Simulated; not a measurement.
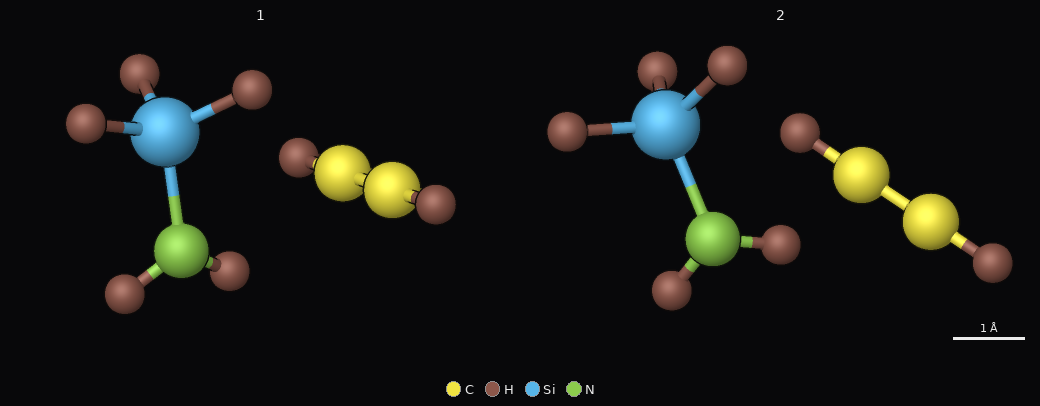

Two geometries of C$_{2}$H$_{7}$NSi, drawn at one scale. One is the start of a relaxation, the other its converged end. A ball-and-stick model, seen at a tilt.

All numbers below come from an electronic-structure code, RKS PBE0-D4/def2-TZVP. Settings: force threshold 0.005 eV/Å; at most 200 steps.

Which geometry has the lower energy?

Answer. Structure 1 is the relaxed one. The energy falls by 0.084 eV in 36 accepted moves (39 points after the start). The largest force component goes from 1.2 to 0.00066 eV/Å. The line search rejected the trial steps at points 14, 25, 26 of the run, counted from 0. The forces were under the threshold at step 36 (counted from 0), but the run went on from there. The atom that moves furthest after the best rigid fit is an H atom (1.39 Å). Largest moves by element: H 1.39 Å, C 0.66 Å, N 0.32 Å, Si 0.29 Å. Some distances before and after: N–Si 1.746 → 1.719 Å, H–Si 1.521 → 1.494 Å, C–C 1.221 → 1.198 Å, H–Si 1.504 → 1.486 Å. Among the angles between lasting bonds that change: Si–N–H 116.4° → 118.9°, H–N–H 109.1° → 111.5°. The run took 62 s on 4 threads of Arm Neoverse V2, on a shared host.

Limits of the set-up: the start holds two separate molecules, 2.6 Å apart at their closest, whose relative position is a soft coordinate.
